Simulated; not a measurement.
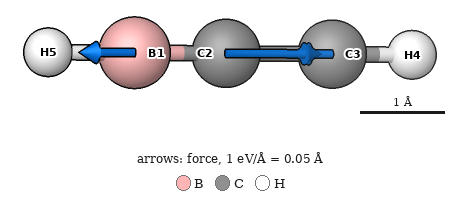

Starting geometry of C2H2B (charge +1) with the computed forces as blue arrows. A ball-and-stick model, seen at a tilt.

Theory: RKS PBE-D4/def2-SVP. Set-up: force threshold 0.03 eV/Å; at most 250 steps.

Question: Is this structure relaxed? If not, where do the atoms go?

Answer: It isn't relaxed: the largest force vector, on C2, is 25.65 eV/Å. The final displacements follow the starting forces only in part (cosine between the two patterns 0.83). The largest move after the best rigid fit is that of C2, 0.15 Å. Largest moves by element: C 0.15 Å, H 0.10 Å, B 0.06 Å. Among the contacts that change: B1–C2 1.217 → 1.427 Å, C2–C3 1.412 → 1.242 Å, B1–H5 1.150 → 1.194 Å, C3–H4 1.060 → 1.095 Å. The energy falls by 233.0 kJ/mol in 4 geometry steps. The largest force component goes from 18 to 0.0073 eV/Å. The run took 2.9 s on 2 threads of Intel Xeon Platinum 8175M @ 2.50GHz, on a shared host.
